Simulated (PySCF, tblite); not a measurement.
**C₃H₈BCl₃Ge: geometry, infrared bands and NMR shifts**

Aim: predict the infrared bands and NMR shifts of C₃H₈BCl₃Ge (`CC[CH2][Ge@@H]([Cl])[B](Cl)Cl`).

The runs use tblite 0.8.0 and PySCF 2.14.0, with density-fitted response routines of our own; the level of theory stands in each step. All values are computed, except where a source is named. Atoms count from 0, in the outputs and in this text.

**1. Starting geometry**

16 atoms, charge 0, multiplicity 1; geometry from: force field or distance geometry start.

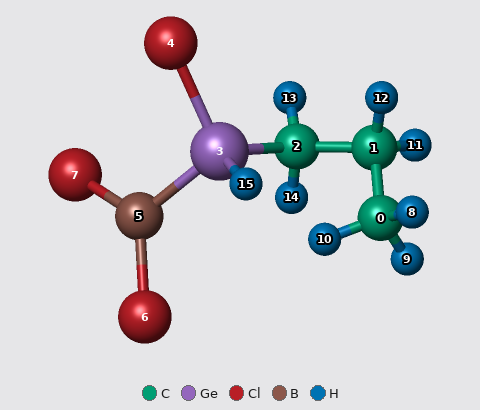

The starting geometry (carbon teal, germanium purple, chlorine red, boron brown, hydrogen blue), atoms numbered; sticks join atoms by distance.

**2. Relaxing the molecule with GFN2-xTB**

The job: settings as JSON, then the geometry in Å.

```
{"job": {"kind": "relax", "xc": "GFN2-xTB", "basis": "xTB"}, "charge": 0, "multiplicity": 1}
C     -1.858300     0.628800    -0.079300
C     -1.474900    -0.790500    -0.379800
C      0.035400    -0.796400    -0.610300
Ge     1.056100    -0.147900     0.882400
Cl     1.945300    -1.801200     1.987300
B      2.576900     0.953500     0.165800
Cl     2.309500     2.743400    -0.200000
Cl     4.054500     0.045300    -0.469100
H     -2.645100     0.723500     0.697500
H     -2.197400     1.076300    -1.047200
H     -0.946000     1.183000     0.192200
H     -1.974700    -1.170700    -1.297400
H     -1.714900    -1.482200     0.479800
H      0.376800    -1.805300    -0.907400
H      0.235000    -0.089000    -1.471000
H      0.214100     0.738400     1.847500
```

Started as:

```
$ OMP_NUM_THREADS=1 python probes_run.py task.json out
```

The driver reads the jobs from task.json and runs them one after another.

What it wrote:

```text
step      E/eV     max force
  0    -745.19471    2.181
  1    -745.53047    1.692
  2    -745.74507    0.830
  3    -745.78408    0.596
  4    -745.82181    0.447
  5    -745.84313    0.432
  6    -745.86537    0.438
  7    -745.88540    0.476
  8    -745.90629    0.533
  9    -745.92243    0.411
 10    -745.93495    0.320
 11    -745.94343    0.340
 12    -745.95037    0.272
 13    -745.95673    0.177
 14    -745.96180    0.192
 15    -745.96583    0.180
 16    -745.96961    0.169
 17    -745.97329    0.189
 18    -745.97698    0.223
 19    -745.98125    0.228
 20    -745.98617    0.187
 21    -745.99138    0.194
 22    -745.99668    0.224
 23    -746.00174    0.263
 24    -746.00642    0.238
 25    -746.01089    0.159
 26    -746.01494    0.152
 27    -746.01892    0.221
 28    -746.02372    0.295
 29    -746.02962    0.318
 30    -746.03602    0.270
 31    -746.04221    0.211
 32    -746.04814    0.239
 33    -746.05421    0.207
 34    -746.06026    0.233
 35    -746.06503    0.192
 36    -746.06779    0.138
 37    -746.06957    0.154
 38    -746.07149    0.113
 39    -746.07379    0.088
 40    -746.07501    0.094
 41    -746.07619    0.080
 42    -746.07693    0.066
 43    -746.07758    0.069
 44    -746.07815    0.074
 45    -746.07873    0.070
 46    -746.07923    0.065
 47    -746.07968    0.070
 48    -746.08011    0.058
 49    -746.08055    0.072
 50    -746.08101    0.059
 51    -746.08140    0.046
 52    -746.08167    0.043
 53    -746.08188    0.035
 54    -746.08208    0.033
 55    -746.08224    0.023
 56    -746.08235    0.022
 57    -746.08245    0.022
 58    -746.08255    0.024
 59    -746.08264    0.018
 60    -746.08270    0.023
 61    -746.08274    0.024
 62    -746.08279    0.022
 63    -746.08286    0.020
 64    -746.08295    0.022
 65    -746.08304    0.024
 66    -746.08310    0.028
 67    -746.08316    0.027
 68    -746.08326    0.027
 69    -746.08340    0.035
 70    -746.08354    0.034
 71    -746.08365    0.024
 72    -746.08374    0.027
 73    -746.08386    0.030
 74    -746.08400    0.030
 75    -746.08414    0.029
 76    -746.08425    0.023
 77    -746.08433    0.022
 78    -746.08441    0.024
 79    -746.08450    0.023
 80    -746.08457    0.019
 81    -746.08462    0.016
 82    -746.08465    0.014
 83    -746.08469    0.018
 84    -746.08475    0.020
 85    -746.08483    0.024
 86    -746.08491    0.021
 87    -746.08497    0.022
 88    -746.08504    0.021
 89    -746.08512    0.027
 90    -746.08520    0.028
 91    -746.08528    0.021
 92    -746.08535    0.018
 93    -746.08541    0.021
 94    -746.08548    0.025
 95    -746.08556    0.022
 96    -746.08561    0.021
 97    -746.08566    0.017
 98    -746.08572    0.025
 99    -746.08586    0.041
100    -746.08607    0.049
101    -746.08633    0.042
102    -746.08658    0.048
103    -746.08682    0.048
104    -746.08712    0.050
105    -746.08724    0.086
106    -746.08770    0.044
107    -746.08787    0.029
108    -746.08801    0.028
109    -746.08806    0.024
110    -746.08825    0.023
111    -746.08838    0.026
112    -746.08856    0.029
113    -746.08871    0.035
114    -746.08881    0.044
115    -746.08896    0.027
116    -746.08908    0.028
117    -746.08927    0.044
118    -746.08978    0.067
119    -746.09038    0.114
120    -746.09146    0.081
121    -746.09282    0.063
122    -746.09404    0.124
123    -746.09419    0.093
124    -746.09541    0.073
125    -746.09623    0.130
126    -746.09720    0.080
127    -746.09900    0.080
128    -746.10014    0.069
129    -746.10108    0.075
130    -746.10164    0.061
131    -746.10184    0.068
132    -746.10229    0.057
133    -746.10267    0.060
134    -746.10318    0.062
135    -746.10359    0.055
136    -746.10414    0.053
137    -746.10478    0.074
138    -746.10547    0.100
139    -746.10621    0.104
140    -746.10701    0.082
141    -746.10767    0.075
142    -746.10826    0.140
143    -746.10922    0.087
144    -746.11057    0.081
145    -746.11168    0.089
146    -746.11291    0.101
147    -746.11374    0.061
148    -746.11424    0.069
149    -746.11463    0.053
150    -746.11500    0.051
151    -746.11535    0.036
152    -746.11558    0.037
153    -746.11579    0.041
154    -746.11603    0.046
155    -746.11629    0.044
156    -746.11661    0.054
157    -746.11699    0.060
158    -746.11738    0.064
159    -746.11781    0.062
160    -746.11835    0.067
161    -746.11917    0.084
162    -746.12031    0.094
163    -746.12175    0.093
164    -746.12335    0.092
165    -746.12282    0.266
166    -746.12594    0.112
167    -746.12748    0.084
168    -746.13291    0.129
169    -746.13534    0.104
170    -746.13651    0.104
171    -746.13774    0.073
172    -746.13864    0.088
173    -746.14003    0.089
174    -746.14102    0.080
175    -746.14165    0.051
176    -746.14214    0.061
177    -746.14279    0.053
178    -746.14341    0.053
179    -746.14372    0.058
180    -746.14399    0.039
181    -746.14413    0.040
182    -746.14439    0.031
183    -746.14447    0.028
184    -746.14459    0.018
185    -746.14467    0.019
186    -746.14479    0.025
187    -746.14489    0.025
188    -746.14498    0.018
189    -746.14505    0.017
190    -746.14509    0.013
191    -746.14512    0.012
192    -746.14514    0.011
193    -746.14517    0.013
194    -746.14519    0.012
195    -746.14521    0.012
196    -746.14523    0.012
197    -746.14526    0.013
198    -746.14530    0.015
199    -746.14534    0.017
200    -746.14539    0.018
201    -746.14544    0.018
202    -746.14553    0.018
203    -746.14566    0.022
204    -746.14583    0.026
205    -746.14603    0.027
206    -746.14623    0.036
207    -746.14645    0.041
208    -746.14675    0.041
209    -746.14716    0.044
210    -746.14771    0.058
211    -746.14828    0.073
212    -746.14853    0.073
213    -746.14926    0.052
214    -746.14963    0.041
215    -746.15000    0.059
216    -746.15036    0.046
217    -746.15074    0.047
218    -746.15112    0.030
219    -746.15106    0.069
220    -746.15142    0.029
221    -746.15157    0.032
222    -746.15175    0.031
223    -746.15199    0.029
224    -746.15209    0.024
225    -746.15222    0.016
226    -746.15229    0.014
227    -746.15233    0.012
228    -746.15235    0.009
```

Relaxation path: (not every step is listed)

| step | energy from step 0 (eV) | largest force (eV/Å) |
| --- | --- | --- |
| 0 | 0.0000 | 2.1807 |
| 1 | -0.3358 | 1.6917 |
| 2 | -0.5504 | 0.8304 |
| 3 | -0.5894 | 0.5959 |
| 4 | -0.6271 | 0.4470 |
| 5 | -0.6484 | 0.4318 |
| 6 | -0.6707 | 0.4383 |
| 7 | -0.6907 | 0.4756 |
| 8 | -0.7116 | 0.5335 |
| 29 | -0.8349 | 0.3183 |
| 50 | -0.8863 | 0.0585 |
| 71 | -0.8889 | 0.0244 |
| 92 | -0.8906 | 0.0184 |
| 113 | -0.8940 | 0.0345 |
| 134 | -0.9085 | 0.0615 |
| 155 | -0.9216 | 0.0444 |
| 176 | -0.9474 | 0.0605 |
| 197 | -0.9506 | 0.0135 |
| 218 | -0.9564 | 0.0298 |
| 223 | -0.9573 | 0.0291 |
| 224 | -0.9574 | 0.0239 |
| 225 | -0.9575 | 0.0163 |
| 226 | -0.9576 | 0.0137 |
| 227 | -0.9576 | 0.0117 |
| 228 | -0.9576 | 0.0088 |

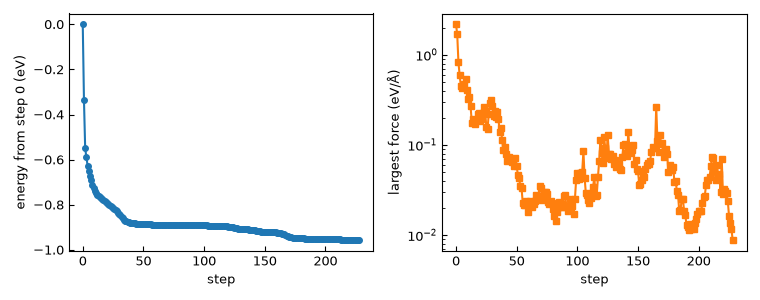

Energy and force, step by step.

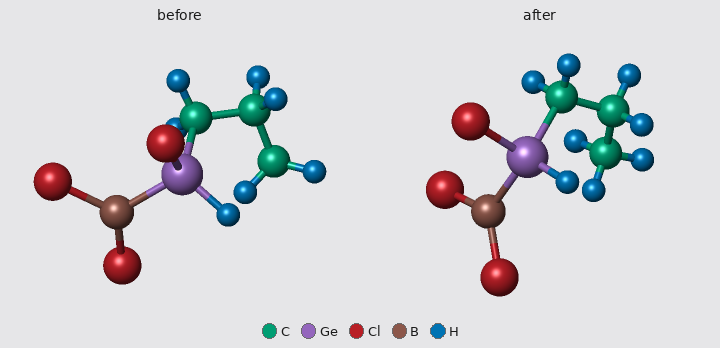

The geometry before (left) and after (right).

Close pairs (by a distance rule), those that changed most:

| bond | before (Å) | after (Å) | change (Å) |
| --- | --- | --- | --- |
| B5–Cl6 | 1.846 | 1.702 | -0.144 |
| B5–Cl7 | 1.847 | 1.703 | -0.144 |
| C2–Ge3 | 1.921 | 2.005 | +0.084 |
| Ge3–B5 | 2.010 | 2.068 | +0.058 |
| Ge3–Cl4 | 2.178 | 2.131 | -0.048 |
| C2–H14 | 1.132 | 1.093 | -0.039 |
| C1–H12 | 1.129 | 1.092 | -0.037 |
| Ge3–H15 | 1.558 | 1.527 | -0.031 |

The end geometry stands in the next job.

**3. Vibrational analysis with GFN2-xTB**

The job: settings as JSON, then the geometry in Å.

```
{"job": {"kind": "ir", "xc": "GFN2-xTB", "basis": "xTB"}, "charge": 0, "multiplicity": 1}
C     -1.487265     0.842658    -0.608507
C     -1.523209    -0.604045    -0.135923
C     -0.159199    -1.279388    -0.230314
Ge     1.274152    -0.430604     0.886122
Cl     2.843261    -1.869092     0.973916
B      2.075087     1.328346     0.151804
Cl     2.206172     2.720745     1.122414
Cl     2.586656     1.392470    -1.471318
H     -2.487746     1.268784    -0.612068
H     -1.082443     0.904356    -1.616836
H     -0.862641     1.444491     0.052331
H     -2.238051    -1.163082    -0.746065
H     -1.873848    -0.637967     0.897784
H     -0.247034    -2.325557     0.068222
H      0.184823    -1.271498    -1.267517
H      0.783685    -0.311672     2.326995
```

What it wrote:

```text
mode    cm-1     km/mol
  1      15.5      0.09
  2      26.4      0.26
  3      48.3      0.31
  4      61.8      1.26
  5      93.5      2.52
  6     109.8      0.43
  7     163.7      0.53
  8     188.2     10.63
  9     209.4      3.78
 10     263.6      0.81
 11     335.4      4.83
 12     349.2      0.03
 13     363.7     34.04
 14     397.5      4.89
 15     540.9     42.82
 16     614.8     73.58
 17     642.7    166.27
 18     754.0     84.23
 19     763.2     17.37
 20     772.0     37.24
 21     840.3     16.69
 22     933.3      0.32
 23    1013.2     21.71
 24    1055.6      2.64
 25    1115.8      6.24
 26    1193.2      4.82
 27    1229.0      1.40
 28    1273.7      0.81
 29    1341.9      1.93
 30    1412.1      1.73
 31    1449.0      0.69
 32    1488.3      1.81
 33    1494.9      3.90
 34    1499.7      6.01
 35    1820.9    396.67
 36    2944.1     25.09
 37    2954.8     31.77
 38    2965.2     33.26
 39    2976.6     33.21
 40    2995.0     95.82
 41    3026.1     40.37
 42    3039.3     28.98
```

Which atoms move in the most intense modes:

| cm⁻¹ | km/mol | atoms |
| --- | --- | --- |
| 541 | 42.8 | C2 56 %, Ge3 16 % |
| 615 | 73.6 | H15 74 % |
| 643 | 166.3 | H15 94 % |
| 754 | 84.2 | H13 22 %, C2 20 %, B5 15 %, H14 14 % |
| 772 | 37.2 | B5 70 %, Cl6 12 % |
| 1821 | 396.7 | H15 99 % |
| 2995 | 95.8 | H10 90 % |
| 3026 | 40.4 | H9 91 % |

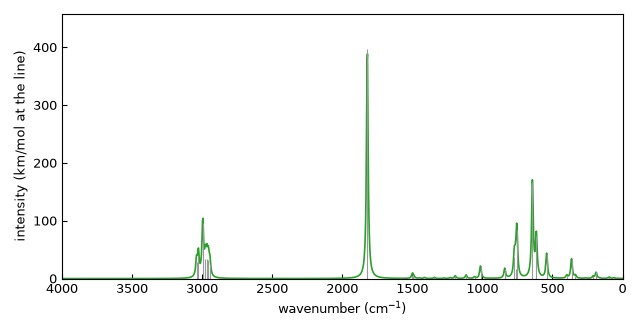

The infrared spectrum from these modes, unscaled. Lines are broadened to a width of 14 cm⁻¹ (Lorentzian).

**4. Nuclear shieldings: PBE0/pcSseg-1**

Same as in step 3 but for these lines:

```diff
@@ -1,2 +1,2 @@
-{"job": {"kind": "ir", "xc": "GFN2-xTB", "basis": "xTB"}, "charge": 0, "multiplicity": 1}
+{"job": {"kind": "nmr", "xc": "PBE0", "basis": "pcSseg-1"}, "charge": 0, "multiplicity": 1}
 C     -1.487265     0.842658    -0.608507
```

Level: GIAO PBE0/pcSseg-1 NMR shielding, non-relativistic, gas phase.

What it wrote:

```text
coarse grid: 66864 points
cycle   1  E = -3600.4209347227  dE =  1.352e-01  |g| = 9.655e-01  |ddm| = 3.700e+00
cycle   2  E = -3600.3486078916  dE =  7.233e-02  |g| = 1.098e+00  |ddm| = 1.338e+00
cycle   3  E = -3600.5188681395  dE = -1.703e-01  |g| = 1.199e-01  |ddm| = 8.975e-01
cycle   4  E = -3600.5219792638  dE = -3.111e-03  |g| = 5.312e-02  |ddm| = 1.634e-01
cycle   5  E = -3600.5227125671  dE = -7.333e-04  |g| = 6.922e-03  |ddm| = 5.172e-02
cycle   6  E = -3600.5227236941  dE = -1.113e-05  |g| = 1.918e-03  |ddm| = 9.484e-03
cycle   7  E = -3600.5227245346  dE = -8.405e-07  |g| = 4.418e-04  |ddm| = 2.155e-03
final grid: 136088 points
cycle   8  E = -3600.5226922085  dE = -4.750e-08  |g| = 5.206e-04  |ddm| = 1.908e-03
cycle   9  E = -3600.5226921678  dE =  4.067e-08  |g| = 6.521e-04  |ddm| = 1.014e-03
cycle  10  E = -3600.5226922777  dE = -1.099e-07  |g| = 5.001e-05  |ddm| = 5.942e-04
cycle  11  E = -3600.5226922783  dE = -5.784e-10  |g| = 8.172e-06  |ddm| = 5.314e-05
converged SCF energy = -3600.5226922783

GIAO shielding tensors (ppm)
atom      isotropic    diamagn.    paramagn.     s11        s22        s33       span
  0 C      165.676     249.568     -83.893    154.401    161.063    181.563     27.162
  1 C      163.343     247.050     -83.707    155.914    162.822    171.292     15.377
  2 C      155.610     250.300     -94.690    126.992    156.616    183.222     56.231
  3 Ge    1365.270    2755.143   -1389.873   1264.518   1407.443   1423.848    159.330
  4 Cl    1036.977    1147.838    -110.861   1016.093   1044.174   1050.664     34.571
  5 B       29.405     192.290    -162.886    -27.933     21.476     94.672    122.605
  6 Cl     578.746    1146.874    -568.128    235.034    606.537    894.666    659.632
  7 Cl     579.172    1147.650    -568.477    217.285    600.922    919.309    702.024
  8 H       30.373      28.998       1.375     25.427     27.400     38.293     12.867
  9 H       30.833      31.038      -0.205     27.192     29.888     35.419      8.227
 10 H       31.451      31.990      -0.539     26.293     31.991     36.068      9.775
 11 H       29.861      29.393       0.468     24.040     27.881     37.661     13.622
 12 H       30.137      30.853      -0.716     25.884     28.593     35.935     10.052
 13 H       29.991      30.250      -0.260     23.890     29.943     36.139     12.250
 14 H       29.966      31.334      -1.368     26.184     29.509     34.204      8.020
 15 H       26.403      28.687      -2.284     20.209     21.943     37.057     16.848
```

Wall time 86 s (1 thread of Arm Neoverse N1, shared host); peak memory 1.1 GiB.

The references, computed at this level on geometries of the same kind, shield at (ppm): 1H TMS 31.72, 13C TMS 186.9, 11B BF3·OEt2 100.1, 73Ge GeMe4 1331, 35Cl HCl 950. Their shielding less the atom's gives the shift. The references are single molecules in the gas phase. Atoms listed in one row are averaged.

| atoms | environment | σ (ppm) | δ (ppm) |
| --- | --- | --- | --- |
| C2 | sp3 CH2 bonded to Ge | 155.6 | 31.3 |
| C1 | sp3 CH2 | 163.3 | 23.6 |
| C0 | methyl carbon | 165.7 | 21.2 |
| H15 | hydrogen on a germanium bonded to C, B, Cl | 26.40 | 5.31 |
| H11 | hydrogen on an sp3 CH2 | 29.86 | 1.86 |
| H14 | hydrogen on an sp3 CH2 bonded to Ge | 29.97 | 1.75 |
| H13 | hydrogen on an sp3 CH2 bonded to Ge | 29.99 | 1.73 |
| H12 | hydrogen on an sp3 CH2 | 30.14 | 1.58 |
| H8, H9, H10 | hydrogen on a methyl carbon | 30.89 | 0.83 |
| Ge3 | germanium bonded to C, B, Cl, H | 1365 | -34 |
| Cl6, Cl7 | chlorine bonded to B | 579 | 371 |
| Cl4 | chlorine bonded to Ge | 1037 | -87 |
| B5 | boron bonded to 2 Cl, Ge | 29.4 | 70.7 |

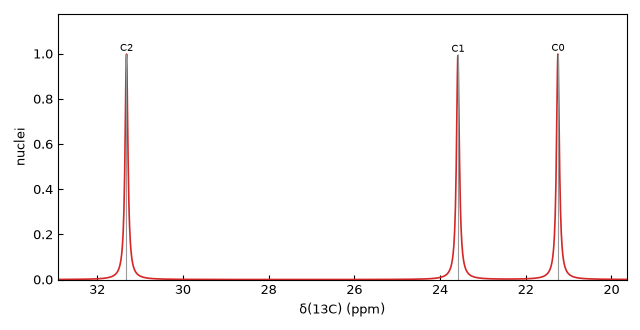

13C lines at the computed shifts, without couplings. Lines are broadened to a width of 0.08 ppm (Lorentzian).

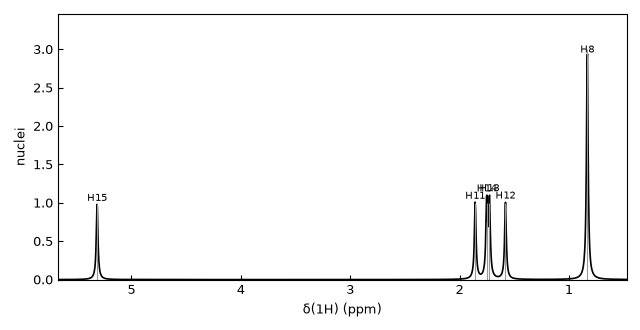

1H lines at the computed shifts, without couplings. Lines are broadened to a width of 0.02 ppm (Lorentzian).

Charges from the same density, by scheme (e):

| atoms | Mulliken | IAO | Hirshfeld | ESP fit |
| --- | --- | --- | --- | --- |
| C0 | -0.30 | -0.41 | -0.12 | -0.29 |
| C1 | -0.25 | -0.24 | -0.07 | 0.22 |
| C2 | -0.46 | -0.48 | -0.14 | -0.31 |
| Ge3 | 0.44 | 0.67 | 0.29 | 0.26 |
| Cl4 | -0.34 | -0.32 | -0.18 | -0.22 |
| B5 | 0.21 | -0.12 | 0.08 | 0.09 |
| Cl6, Cl7 | -0.13 | 0.01 | -0.03 | -0.05 |

IAO charges:

C0 -0.41; C1 -0.24; C2 -0.48; Ge3 0.67; Cl4 -0.32; B5 -0.12; Cl6 0.01; Cl7 0.01; H8 0.15; H9 0.14; H10 0.13; H11 0.14; H12 0.13; H13 0.16; H14 0.14; H15 -0.09

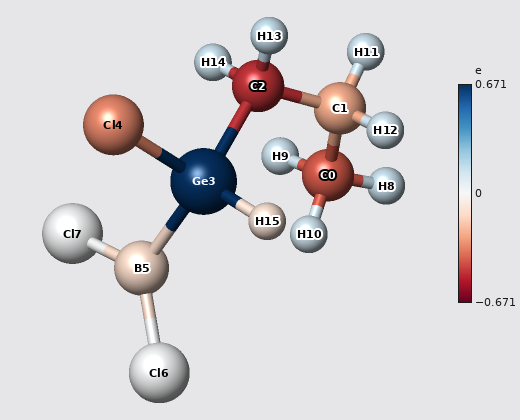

IAO charges, as colours on the atoms.

Mayer bond orders: C0–C1 1.05, C1–C2 1.03, C2–Ge3 0.96, Ge3–Cl4 0.94, Ge3–B5 0.89, B5–Cl6 1.18, B5–Cl7 1.19.

**5. Summary of results**

```
                                                                quantity                                   value
                               strongest single infrared mode (GFN2-xTB)                   1821 cm⁻¹, 397 km/mol
                                            zero-point energy (GFN2-xTB)                           66.9 kcal/mol
                                  13C shifts against TMS (PBE0/pcSseg-1)                    31.3, 23.6, 21.2 ppm
  1H shifts against TMS (PBE0/pcSseg-1, means over atoms taken as alike)  5.31, 1.86, 1.75, 1.73, 1.58, 0.83 ppm
                               73Ge shifts against GeMe4 (PBE0/pcSseg-1)                                 -34 ppm
35Cl shifts against HCl (PBE0/pcSseg-1, means over atoms taken as alike)                            371, -87 ppm
                             11B shifts against BF3·OEt2 (PBE0/pcSseg-1)                                70.7 ppm
```

Relaxing lowered the energy by 0.958 eV in 228 steps; the close pair that moved most is B5–Cl6, from 1.846 to 1.702 Å. All 42 modes are real, so the xTB geometry is a minimum. The strongest single mode, at 1821 cm⁻¹, moves mainly H15. GFN2-xTB is a fitted tight-binding method: band positions and strengths are rough. Its intensities can rank the bands wrongly. At PBE0/pcSseg-1: Shielding is most anisotropic at Cl6, Cl7 (span 681 ppm, paramagnetic term -568 ppm). Spin-orbit coupling is left out, which matters for shieldings and couplings at and beside the heavy atoms.
